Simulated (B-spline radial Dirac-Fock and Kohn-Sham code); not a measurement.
The nobelium atom. Level of theory: the relativistic binary-encounter-Bethe model (direct ionisation alone); calculated with a B-spline radial atomic code. The model is low by up to a factor of two for deep shells of heavy atoms.

Before looking at the plot, say what to expect. Its caption: Inner-shell ionisation cross sections by electron impact.

L1 (bound by 29.47 keV) is largest at 1.0 MeV among the points computed, 36.3 b; L2 (bound by 28.50 keV) is largest at 1.0 MeV among the points computed, 37.9 b; M2 (bound by 7.323 keV) is largest at 50 keV among the points computed, 375 b; M5 (bound by 4.801 keV) is largest at 30 keV among the points computed, 2690 b.

The result:

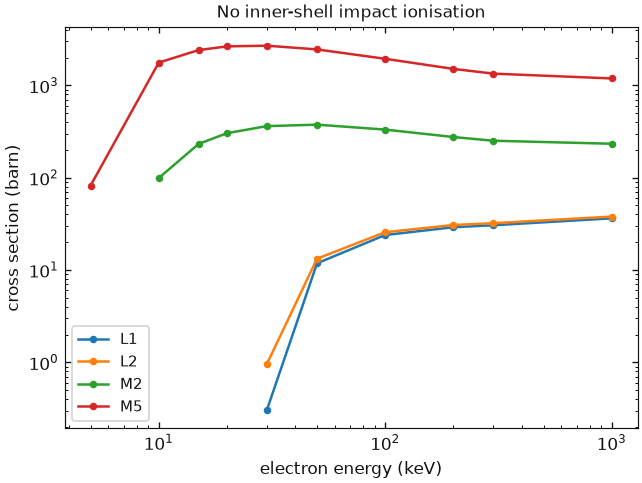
